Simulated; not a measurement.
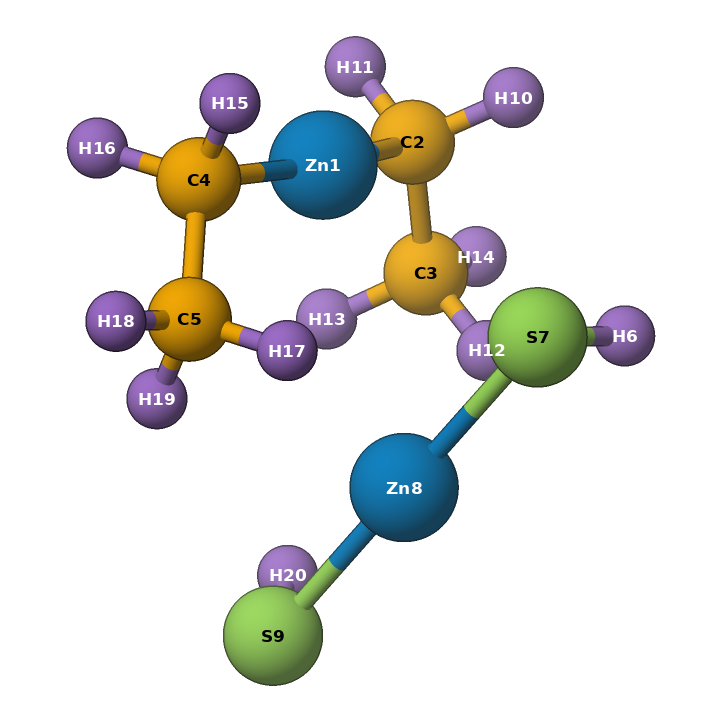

The atoms are numbered. Computed geometry: PBE0-D4/def2-TZVP optimisation.

Give these bond angles: Zn1–C2–C3, Zn1–C2–H10, Zn1–C2–H11, Zn1–C4–H15, Zn1–C4–H16, C2–Zn1–C4, C2–C3–H13, C3–C2–H10, C3–C2–H11, C4–C5–H18, C5–C4–H15, C5–C4–H16.

```json
{"angle": "Zn1–C2–C3", "degrees": "114.7"}
{"angle": "Zn1–C2–H10", "degrees": "108.4"}
{"angle": "Zn1–C2–H11", "degrees": "108.6"}
{"angle": "Zn1–C4–H15", "degrees": "107.8"}
{"angle": "Zn1–C4–H16", "degrees": "107.5"}
{"angle": "C2–Zn1–C4", "degrees": "168.1"}
{"angle": "C2–C3–H13", "degrees": "112.0"}
{"angle": "C3–C2–H10", "degrees": "109.8"}
{"angle": "C3–C2–H11", "degrees": "109.2"}
{"angle": "C4–C5–H18", "degrees": "112.6"}
{"angle": "C5–C4–H15", "degrees": "109.5"}
{"angle": "C5–C4–H16", "degrees": "109.5"}
```

Time and hardware: the PBE0-D4/def2-TZVP run behind this (20 atoms in its input) needed 2.1 min of wall time on one NVIDIA H100 GPU, with 4 threads of AMD EPYC 7R13. The host and GPU were shared, and the program was a development build.
